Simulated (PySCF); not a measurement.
# AlF (charge +1, doublet): what the fields show

```xyz
2

Al    0.0000    0.0000   -0.6636
F     0.0000    0.0000    0.9424
```

Computed with PBE0/def2-TZVPPD, non-relativistic Hamiltonian with scalar-relativistic core potentials where named, at a bond length of 1.606 Å (PySCF 2.14.0).

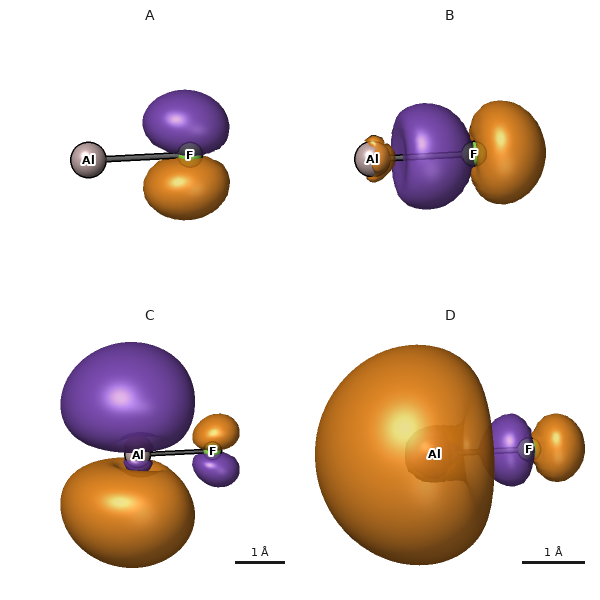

Figure 1. Four frontier β-spin orbitals, each drawn at the value that holds 80 % of its norm (orange and purple are the two phases), in no order; of a degenerate pair one member is drawn.

**Name the orbitals and rank them from lowest to highest energy.**

Orbital B: σ, occupied in this spin, −19.87 eV; mainly on F (80 %).
Orbital A: π, occupied in this spin, −18.63 eV; mainly on F (90 %).
Orbital D: σ, empty in this spin, −11.89 eV; mainly on Al (95 %).
Orbital C: π, empty in this spin, −7.16 eV; mainly on Al (100 %).

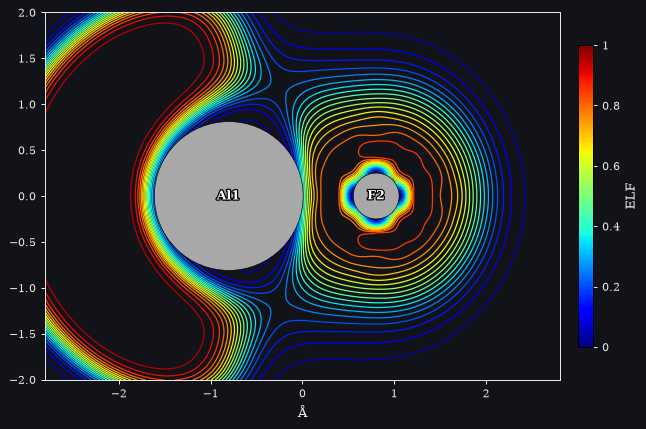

Figure 2. Electron localisation function on a plane that holds the molecular axis. Grey discs cover the atomic cores.

**What does the map show?**

Atoms in the plane: Al and F. Al–F (1.61 Å): the ELF peaks at about 0.85 in the valence shell of F, 0.6 Å from its nucleus, and is about 0.40 at the midpoint. The ELF also peaks beside F2 and Al1, away from the bonds: non-bonding electrons, paired or unpaired.

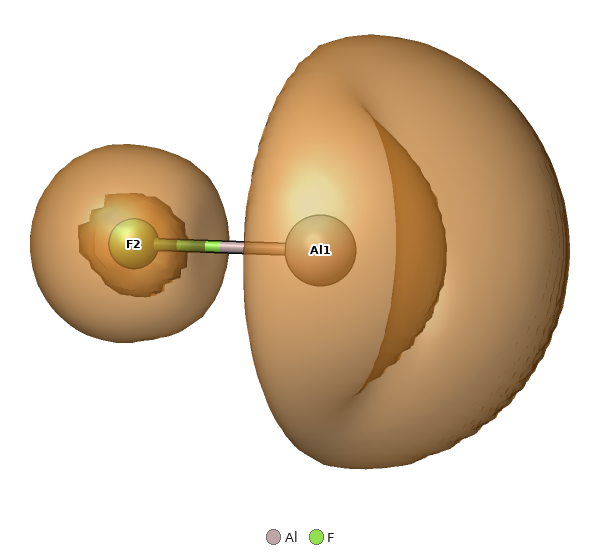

Figure 3. Isosurface of the ELF at 0.75 (orange), seen from one side. Only the valence region is drawn (cores and ρ < 0.01 e/Å³ removed).

**Describe the localisation domains.**

The surface consists of one lobe on Al, pointing away from the bonds (non-bonding electrons) and one region wrapped around F (its valence shell).
